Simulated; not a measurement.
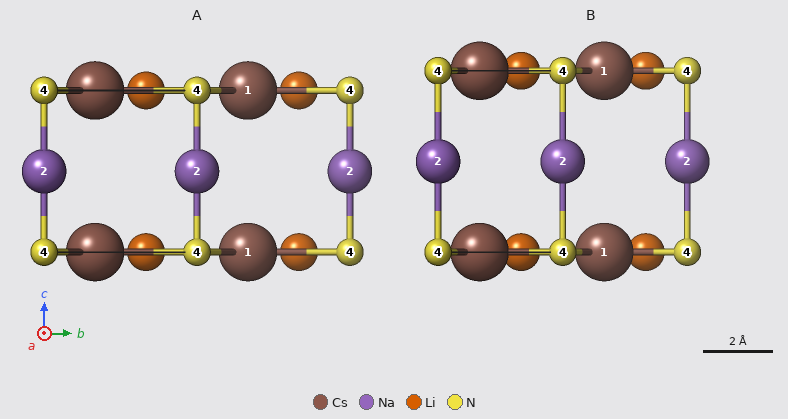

Two geometries of crystalline CsNaLiN (a generated structure, set up in P-6m2) (coarse preliminary run), drawn at one scale. One is the start of a relaxation, the other its converged end. A ball-and-stick model of the cell of the calculation, repeated 1 × 2 × 1 with one cell outlined, seen along the a axis.

All numbers below come from DFT PBE, scalar-relativistic, plane waves, PAW. (plane-wave cutoff 420 eV; k-point mesh 6 × 6 × 4; occupations gaussian; smearing width 0.1 eV; no spin polarisation; cell and atoms relaxed; force threshold 0.05 eV/Å; at most 80 steps)

Question: Which one is relaxed?

Answer: Structure A is the relaxed one. No atom moves by more than 0.005 Å relative to the cell. The volume changes by +34.2 %, with a = b 4.206 → 5.161 Å (+22.7 %), c 5.301 → 4.726 Å (−10.8 %). Near-neighbour distances that change, for instance: Li–N 2.428 → 2.980 Å, Cs–N 2.428 → 2.980 Å, Cs–Li 2.428 → 2.980 Å, N–Na 2.650 → 2.363 Å. The space group stays P-6m2 (No. 187). After 7 accepted moves (9 points after the start) the energy has fallen by 407 meV per atom. All forces vanish by symmetry, so only the cell relaxes. Pressure: 12.06 GPa at the start and −0.20 GPa at the end. At 2 points the geometry stayed and the basis and grid were re-selected for the new cell (energy shift of 34.6 meV per atom at most each time). The run took of the order of 24 core-seconds on a shared host.
